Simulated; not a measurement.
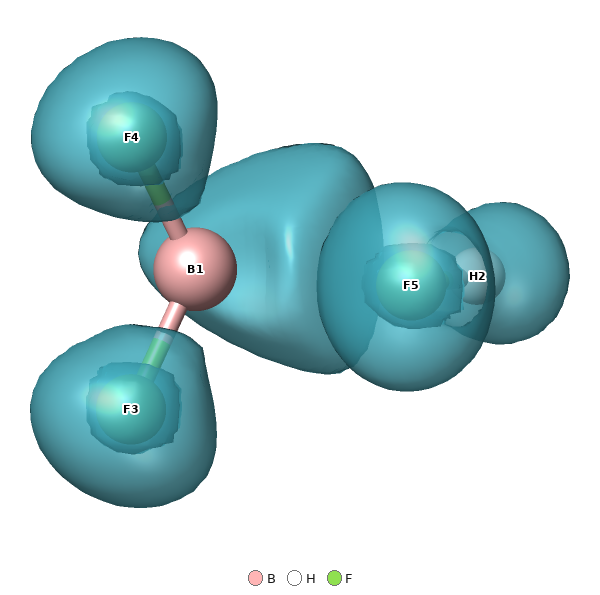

BF2···HF (doublet). Isosurface of the ELF at 0.75 (cyan), seen at a tilt. Only the valence region is drawn (cores and ρ < 0.01 e/Å³ removed).

Computed with UKS PBE0/6-31G*.

Input

```
crystal:
  periodic: [false, false, false]
  atoms:
    - { symbol: B, position_ang: [0.00015, 0.10417, -0.277466] }
    - { symbol: H, position_ang: [0.000429, 0.387866, 2.091346] }
    - { symbol: F, position_ang: [1.142421, -0.097507, -0.879397] }
    - { symbol: F, position_ang: [-1.141881, -0.101247, -0.878256] }
    - { symbol: F, position_ang: [-0.00112, -0.293282, 2.723774] }
magnetization:
  spin_polarized: true
  initial_magnetization: 1
basis:
  gaussian: { orbitals: "6-31G*" }
hamiltonian:
  xc: pbe0
relax:
  f_tol: 0.03
  max_steps: 50
output:
  orbitals: {}
```

Command:

```sh
dft run input.yaml --threads 1 --pin off --max-ram 2048MiB --backend cpu --events-out ev --progress --plain --runs-dir out
```

The fields are those of the run's last geometry, not of the input's.

**What do the ELF domains correspond to?**

The surface consists of two regions on F in which the atom's valence shell and bonds are merged, one lobe on B, pointing away from the bonds (non-bonding electrons) and one joined region spread over several atoms (F, H), in which their bonds and any lone pairs are merged.

Values along some short contacts:
B1···F5 (2.27 Å): the ELF is about 0.15 at the midpoint. B–F (1.32 Å): the ELF peaks at about 0.85 between the atoms, as expected for a shared but strongly polarised pair.

Timing: the PBE0/6-31G* relaxation behind this (5 atoms in its input) needed 39 s (wall time) on one thread of Arm Neoverse V2, with a peak memory of 0.14 GiB. The host was shared with other jobs. The program was a development build.
